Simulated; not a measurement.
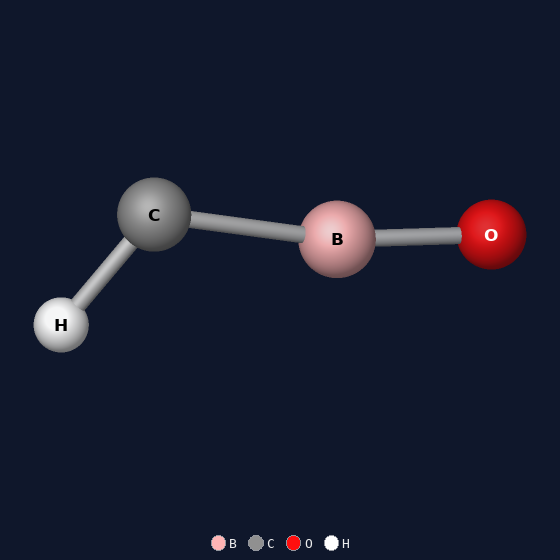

Simulated data, not a measurement (program: the program).

Ball-and-stick drawing of a structure.

Identify the structure.

It has 4 atoms: 1 carbon, 1 hydrogen, 1 boron and 1 oxygen (CHBO). All atoms lie on one plane. Coordination, clear cases only: 1 C bent.

Run time: the run behind this (4 atoms in its input) needed 4.2 s of wall time on 2 threads of Arm Neoverse V2. The host was shared, so the time is rough. The program was a development build.
